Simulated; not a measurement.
**C2H6ClGaO: density, localisation and related maps**

The calculation's input:

```
crystal:
  periodic: [false, false, false]
  atoms:
    - {symbol: C, position_ang: [-1.485007, -0.377025, -1.175353]}
    - {symbol: O, position_ang: [-1.521239, -0.028600, 0.184545]}
    - {symbol: Ga, position_ang: [-0.053490, 0.284072, 1.134593]}
    - {symbol: C, position_ang: [1.768872, 0.188750, 0.450492]}
    - {symbol: Cl, position_ang: [-0.528728, 0.789184, 3.157798]}
    - {symbol: H, position_ang: [-1.963758, -1.351078, -1.323301]}
    - {symbol: H, position_ang: [-2.036483, 0.363497, -1.764763]}
    - {symbol: H, position_ang: [-0.467682, -0.439583, -1.586570]}
    - {symbol: H, position_ang: [1.917452, 0.944964, -0.322756]}
    - {symbol: H, position_ang: [2.479729, 0.360251, 1.257884]}
    - {symbol: H, position_ang: [1.955535, -0.791431, 0.008132]}
basis:
  gaussian: {orbitals: def2-TZVPP}
hamiltonian: {xc: pbe0, dispersion: d4}
output: {orbitals: {seedname: orbitals}}
```

Command:

```sh
dft run in.yaml --threads 4 --pin off --events-out ev --progress --plain --max-ram 10444MiB
```

Geometry: PBE0-D4/def2-TZVP.

Method: RKS PBE0-D4/def2-TZVPP.

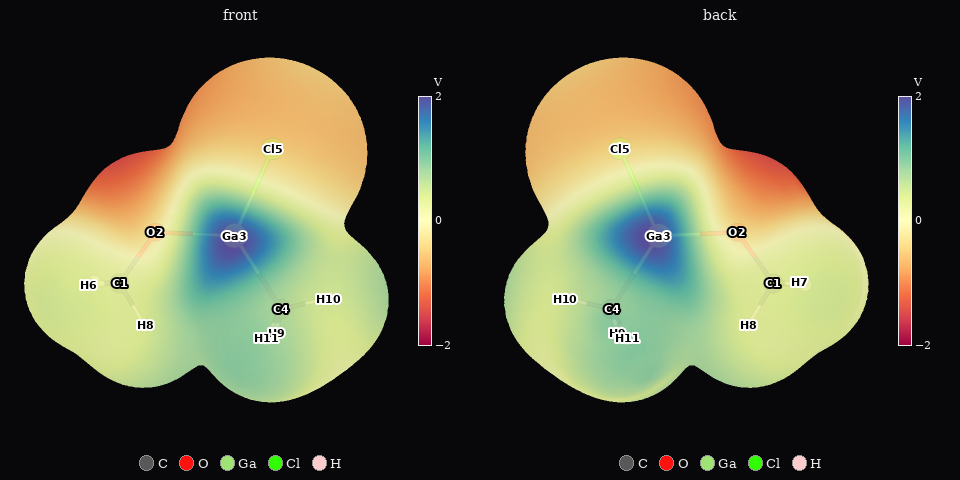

Figure 1. The molecular electrostatic potential painted on the density surface at 0.001 e/bohr³, seen from the front and from behind; red is negative and blue positive.

Describe the electrostatic potential map.

Answer. The most negative region (about −1.4 V, or −32 kcal/mol for a unit charge) lies over O2, the most positive (about +1.9 V, or +44 kcal/mol for a unit charge) over Ga3. O2 is a likely acceptor of a hydrogen bond.

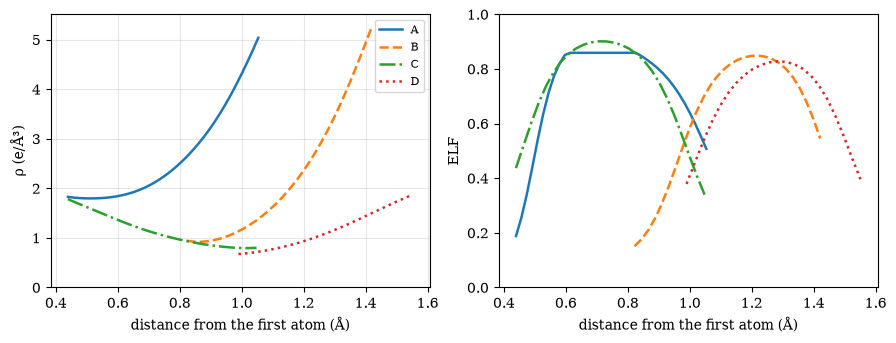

Figure 2. Total electron density and electron localisation function along straight lines between neighbouring atoms. The curves leave out the atomic cores.

Which curve belongs to which contact (C–Ga, C–O, Ga–Cl and Ga–O)? The first atom named is at distance zero.

Answer. Curve A: C–O (1.40 Å): ρ at the midpoint is about 2.1 e/Å³, with its minimum of 1.8 e/Å³ about 0.5 Å from C; the ELF peaks at about 0.85 between the atoms; a shared but strongly polarised pair. Curve B: Ga–O (1.78 Å): ρ at the midpoint is about 0.93 e/Å³; the ELF peaks at about 0.85 in the valence shell of O, 0.6 Å from its nucleus, and is about 0.25 at the midpoint. Curve C: C–Ga (1.95 Å): ρ at the midpoint is about 0.8 e/Å³; the ELF peaks at about 0.90 in the valence shell of C, 0.7 Å from its nucleus, and is about 0.55 at the midpoint. Curve D: Ga–Cl (2.14 Å): ρ at the midpoint is about 0.74 e/Å³; the ELF peaks at about 0.85 in the valence shell of Cl, 0.9 Å from its nucleus, and is about 0.60 at the midpoint.

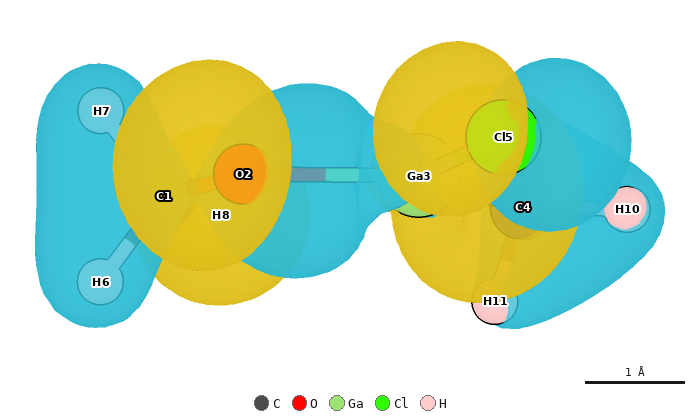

Figure 3. The HOMO−1 at ±0.08 Å⁻³ᐟ² (yellow and cyan are the two phases), seen from one side.

What is the character of this orbital?

Answer. It lies mainly on O2 (about 40 %), C4 (about 15 %), Cl5 (about 10 %), Ga3 (about 10 %), C1 (about 10 %) and H8 (about 5 %). Its energy is −8.16 eV.

The PBE0-D4/def2-TZVPP single point behind this (11 atoms in its input) took 1.5 s of wall time on 4 threads of AMD EPYC 9R45. The host was shared, so the time is rough. The program was a development build.
